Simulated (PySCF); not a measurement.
Consider C$_{5}$H$_{6}$O.

The calculation's input:

```
{"job": {"kind": "nmr", "xc": "PBE0", "basis": "pcSseg-1"}, "charge": 0, "multiplicity": 1}
C      2.268987     0.803533     0.340687
C      1.417253    -0.036734     0.323186
C      0.389301    -1.053472     0.276940
C     -0.826524    -0.627216    -0.539445
C     -1.356660     0.740907    -0.211403
O     -1.321444    -1.354282    -1.359019
H      3.021829     1.533219     0.363587
H      0.047125    -1.263917     1.295649
H      0.796225    -1.974634    -0.148333
H     -2.216212     0.970840    -0.835139
H     -0.573503     1.479281    -0.369825
H     -1.645178     0.781790     0.837088
```

Launched as:

```sh
OMP_NUM_THREADS=1 python probes_run.py task.json out
```

Geometry: GFN2-xTB.

The calculation used PySCF 2.14.0, PBE0/pcSseg-1, SCF density, gas phase, non-relativistic.

> Predict the electron density and electron localisation function between the atoms.

C–O (1.20 Å): the density is about 3.3 e/Å³ at the midpoint; the ELF peaks at about 0.85 between the atoms; a short, multiple covalent bond.

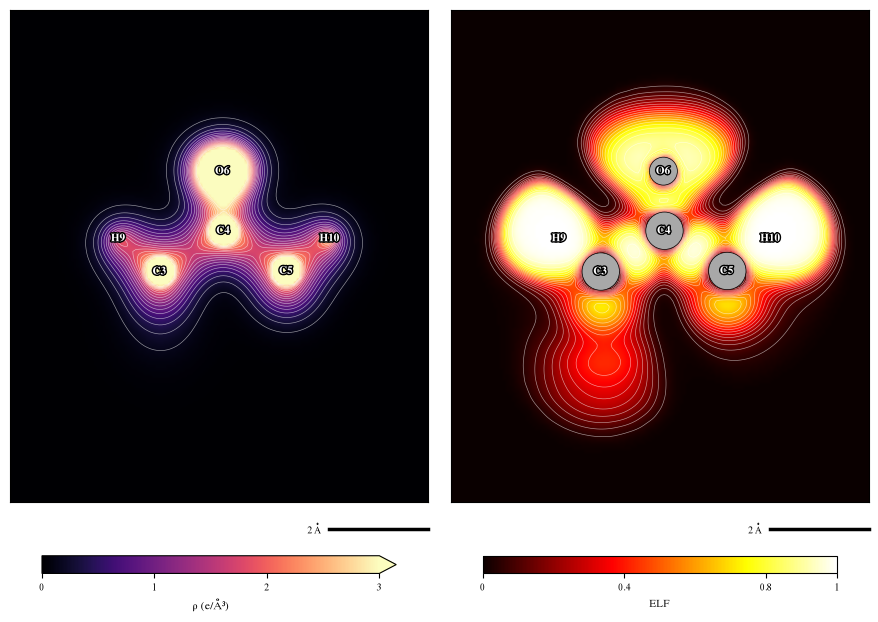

Computed electron density and electron localisation function on the plane of atoms C3, C4 and C5, in this order. Grey discs cover the atomic cores in the ELF map. 

Cost: the PBE0/pcSseg-1 NMR shielding run behind this (12 atoms in its input) took 33 s (wall time) on one thread of Intel Xeon at 2.7 GHz, with a peak memory of 0.63 GiB. The host was shared with other jobs, which can slow a run.
